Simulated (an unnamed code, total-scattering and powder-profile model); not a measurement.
# Cell from a noisy scan: NaHI2

Simulated profile: kinematic lines, pseudo-Voigt shape with a Gaussian part from the instrument and a Lorentzian part 0.9λ/(D cos θ) + 4ε tan θ from the sample; no absorption or asymmetry.

Set-up: Cu Kα1+Kα2 X-rays, λ = 1.5406 Å (Kα1); 5° to 40° in steps of 0.013°; instrument width H² = U tan²θ + V tan θ + W with U = 0.0191, V = -0.00246, W = 0.00696 deg²; strongest peak 3000 counts, Poisson noise, background 2 % of it at low angle. The phase is pure NaHI2. The structure is made up (other elements in a known structure type) and was relaxed with DFT (PBE) in that symmetry; it need not be stable. Peaks picked from the smoothed scan:

```tsv
2θ (°)	height	FWHM (°)
16.007	6.3	0.165
20.762	100.0	0.256
23.137	22.9	0.165
24.555	44.7	0.174
27.043	49.1	0.175
29.038	36.6	0.150
29.445	60.1	0.187
32.370	58.0	0.188
33.794	2.8	0.155
34.331	33.0	0.196
36.853	10.9	0.211
37.862	8.1	0.218
38.719	4.5	0.191
```

Picked widths are read at half the prominence, so those of peaks with close neighbours or at the end of the range are artefacts. Each line has a Kα2 partner, which isn't picked apart here.

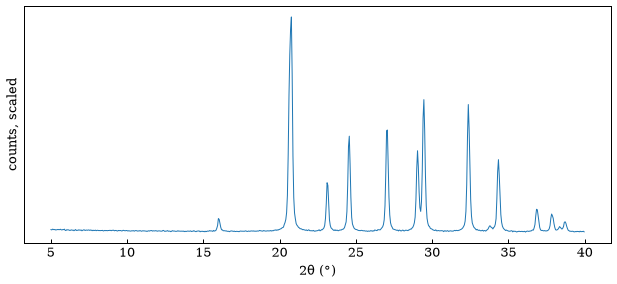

**Task.** Index the well-separated peaks and refine the cell.

On monoclinic axes (1/d² = h²a*² + k²b*² + l²c*² + 2hl a*c* cos β*) the peaks free of neighbours at other d are 16.007° = 110, 23.137° = 1 1 -1, 24.555° = 200, 27.043° = 2 0 -1, 29.038° = 111, 29.445° = 021, 32.370° = 220, 33.794° = 130, 34.331° = 2 2 -1, 36.853° = 201, 37.862° = 1 3 -1. Least squares on the picked positions gives a = 7.5903 Å, b = 8.5441 Å, c = 4.5030 Å, β = 107.29°, r.m.s. 0.0073° in 2θ. The other picked peaks are weak, overlap or lie at the end of the range, and are left out of the fit. Where Kα1 and Kα2 aren't resolved the maximum lies above the Kα1 position, which biases the cell low.

The simulation used a = 7.5925 Å, b = 8.5501 Å, c = 4.5055 Å, β = 107.30° in C2, with crystallites of 100 nm and microstrain 0.0002; 15 lines above 0.2 % of the strongest lie in the range and 13 maxima were picked. The fitted edges miss the true ones by up to 0.0059 Å.

All indices obey h+k=2n, so the lattice is C-centred (C). The space group sets no further condition on zones or rows. Absences alone leave C2, Cm and C2/m; intensities must choose among them.

The run (unnamed code, cell relaxation, PBE, NaHI2, 4 atoms, k-mesh 5×5×6, cutoff 420 eV) took 89 s on 4 threads of Arm Neoverse N1, shared host.

[Logs are printed without paths, hosts, clocks, repeated set-up lines and the standing remarks that a program may print on its own settings, such as how far it seeks lower states.]

[A formula made up here can match a known compound.]
